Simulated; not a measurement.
C3H9Al···HCl

```tsv
atom	x (Å)	y (Å)	z (Å)
Al	-0.1572	-0.1471	0.0699
Cl	2.0987	0.4855	-1.3522
C	0.6661	-1.4884	1.2416
C	-1.2502	-0.7197	-1.4556
H	1.9765	1.6888	-0.9221
C	-0.2965	1.7169	0.6995
H	1.0479	-2.3501	0.6855
H	-0.0721	-1.8780	1.9528
H	1.4905	-1.0806	1.8340
H	-0.8432	-1.6061	-1.9519
H	-2.2609	-0.9845	-1.1225
H	-1.3623	0.0643	-2.2103
H	-0.4383	2.4350	-0.1157
H	-1.1680	1.8288	1.3555
H	0.5690	2.0350	1.2913
```

The product side of a reaction path; geometry: PBE0-D4/def2-TZVP.

All numbers below come from an electronic-structure code, RKS PBE0-D4/def2-TZVPP.

> What can the converged electron density and electron localisation function tell about the bonding?

Al1···Cl2 (2.74 Å): the density falls to about 0.12 e/Å³ on the way; the ELF peaks at about 0.90 in the valence shell of Cl, 0.9 Å from its nucleus, and is about 0.55 at the midpoint.
C–Al (1.97 Å): ρ at the midpoint is about 0.69 e/Å³; the ELF peaks at about 0.95 between the atoms, as expected for a shared but strongly polarised pair.
C–H (1.10 Å): ρ is about 1.9 e/Å³ halfway; the ELF climbs to about 1 towards the hydrogen, as it does in any bond to H; an ordinary covalent bond to hydrogen.
Cl–H (1.28 Å): the density is about 2 e/Å³ at the midpoint; the ELF climbs to about 1 towards the hydrogen: a covalent bond by its length.

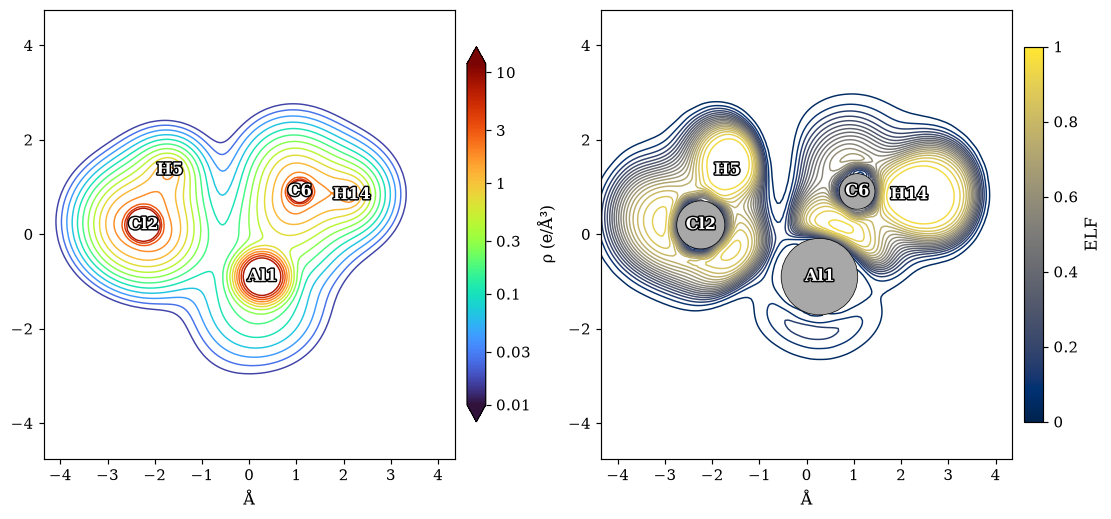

Computed electron density and electron localisation function on the plane of atoms Al1, C6 and H14, in this order. Grey discs cover the atomic cores in the ELF map. 

Timing: the PBE0-D4/def2-TZVPP run behind this (15 atoms in its input) took 2.4 s of wall time on 8 threads of AMD EPYC 7B13. Launch command: `dft run in.yaml --threads 8 --pin off --events-out ev --progress --plain --max-ram 19148MiB`. The host was shared, so the time is rough. The program was a development build.
